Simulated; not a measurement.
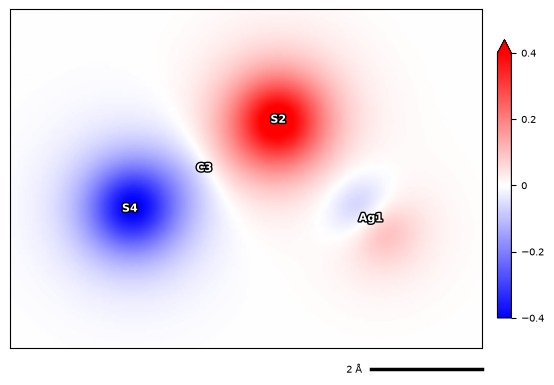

*CAgS2 (charge +1). One frontier orbital on a plane 0.8 Å above the molecular plane (values in Å⁻³ᐟ²; the overall sign is arbitrary).*

Geometry: PBE0-D4/def2-TZVP; core potentials replace the inner electrons of Ag.

All numbers below come from an electronic-structure code, RKS PBE0-D4/def2-TZVPPD.

### Which orbital is it: HOMO or LUMO?

The HOMO, at −12.69 eV. By Hirshfeld shares it lies mainly on S2 (about 50 %), S4 (about 40 %) and C3 (about 10 %); it changes sign across the molecular plane (π type).

A run of the PBE0-D4/def2-TZVPPD calculation behind this (4 atoms in its input) took 2.3 s (wall time) on 4 threads of Arm Neoverse V1. The host was shared, and the program was a development build.
